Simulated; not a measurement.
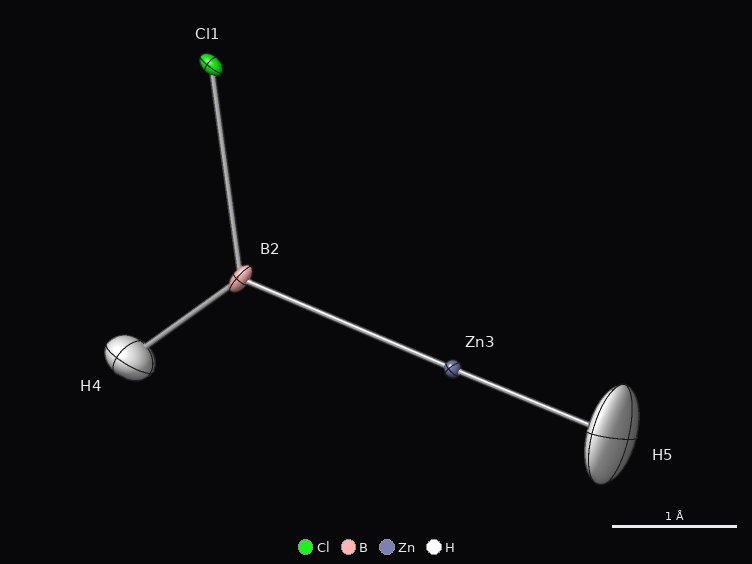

Displacement ellipsoids at the 50 % level, from the internal vibrations of the free molecule (harmonic, no overall translation or rotation; no half-axis is drawn under 0.075 Å). Vibrations computed with RKS PBE0-D4/def2-TZVP. Temperature: 298 K.

**Which atom moves most?**

H5, with U_eq = 0.0438 Å².

**Does H5 move more along its bond or across it?**

Across it: the root-mean-square amplitude is 0.101 Å along the bond and up to 0.270 Å across, since bending and torsion are softer than stretching.

Give the displacement parameters, one line for each set of equivalent atoms.

```csv
atom,U_eq (Å²),rms amplitudes (Å)
Cl1,0.0020,"0.003, 0.011, 0.077"
B2,0.0036,"0.029, 0.046, 0.088"
Zn3,0.00061,"0.006, 0.007, 0.042"
H4,0.0183,"0.108, 0.143, 0.150"
H5,0.0438,"0.099, 0.221, 0.270"
```

Time and hardware: the PBE0-D4/def2-TZVP vibrational analysis behind this (5 atoms in its input) took 56 s of wall time on 2 threads of Arm Neoverse V1. The host was shared, and the program was a development build.
